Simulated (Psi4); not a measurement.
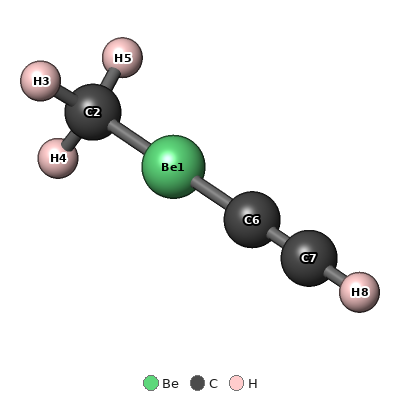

Geometry used (C₃H₄Be, SMILES C#[C][Be][CH3], singlet).

Unscaled harmonic wavenumbers and double-harmonic intensities, HF/6-31G(d) with Psi4, at a geometry relaxed at this level, isolated molecule. Modes within 2 cm⁻¹ of each other count as one line, with their intensities summed. Lorentzian lines of 16 cm⁻¹ full width. Close modes add up in the curve.

Predict the infrared spectrum.

The most intense lines lie at 1155.8 cm⁻¹ (222.3 km/mol), 755.1 cm⁻¹ (208.9 km/mol) and 2300.0 cm⁻¹ (111.7 km/mol). It has no imaginary mode, so it is a minimum.

```
       cm⁻¹  km/mol
 147.2 (×2)     0.4
 354.6 (×2)    80.1
      522.8     4.6
 755.1 (×2)   208.9
 847.4 (×2)   106.9
     1155.8   222.3
     1407.8    57.2
1599.1 (×2)     0.6
     2300.0   111.7
     3164.0     6.6
3222.2 (×2)    57.9
     3648.7    20.0
```

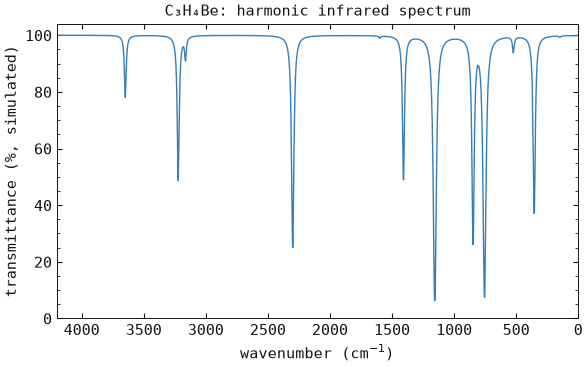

Caveats: double-zeta basis; Hartree-Fock puts harmonic wavenumbers well above measured bands, often by about a tenth and by far more where static correlation matters.

The Psi4 run behind this (8 atoms in its input) took 16 s of wall time on one thread of Intel Xeon Platinum 8488C (Sapphire Rapids). The command was `psi4 job.dat job.out -n 1`. The host was shared with other jobs, which can slow a run.
